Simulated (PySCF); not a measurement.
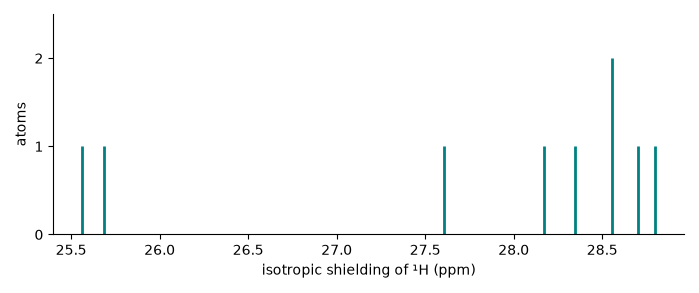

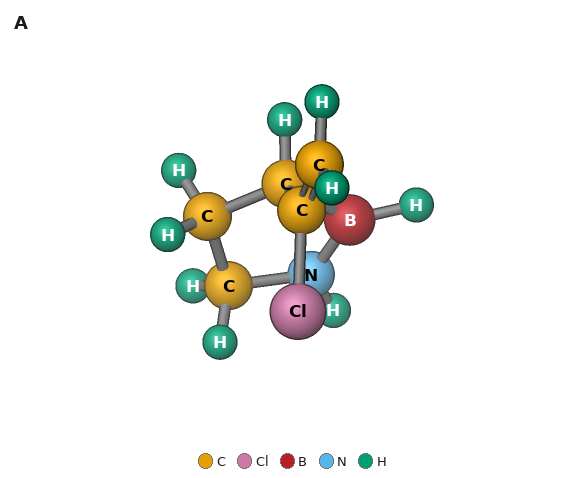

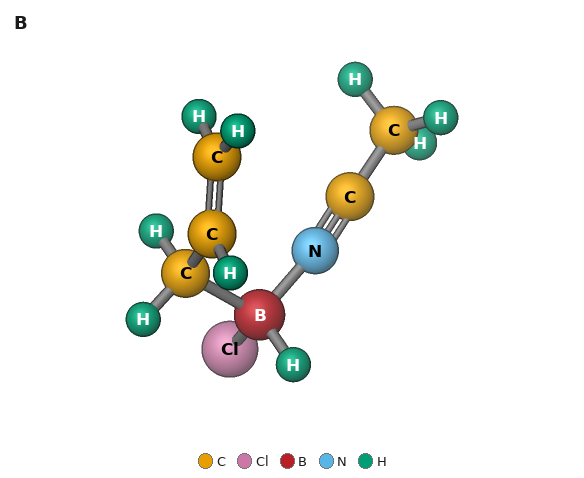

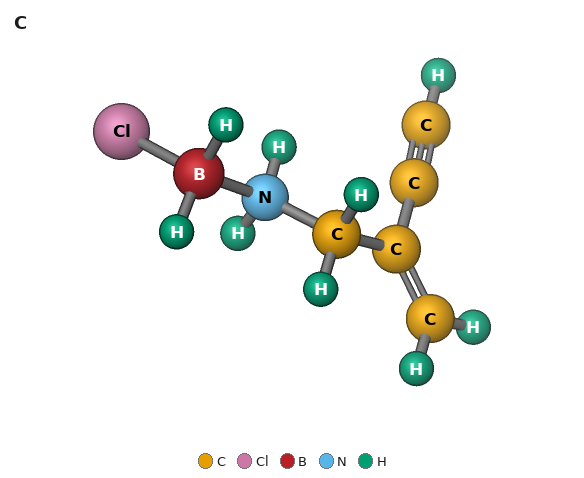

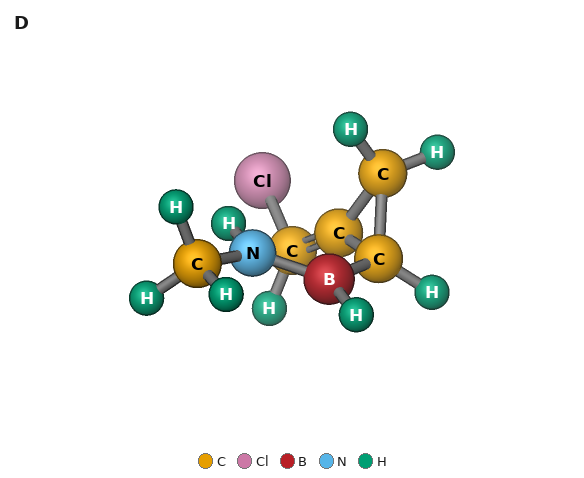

The sticks are computed shieldings of one of the molecules, for one fixed geometry (GFN2-xTB) with near-equal lines merged to their mean. Low shielding means a high chemical shift. Method: GIAO PBE0/pcSseg-1 NMR shielding, non-relativistic, gas phase (PySCF 2.14.0).

**Match the spectrum to a structure.**

C, `C#CC(=C)C[NH2+][BH2-]Cl`. Its 9 H atoms give lines at 25.56, 25.69, 27.60, 28.17, 28.35, 28.56 (2 atoms), 28.70, 28.80 ppm.

The geometry is semi-empirical. Around B such bond lengths and angles can be off by a tenth of an ångström or more and by several degrees, and values that hang on the shape move with them.

Cost: 4 timed runs behind this (PBE0/pcSseg-1 NMR shielding; inputs of 17 atoms) took 28 to 36 s of wall time each, on one thread of Arm Neoverse V1. The hosts were shared with other jobs.
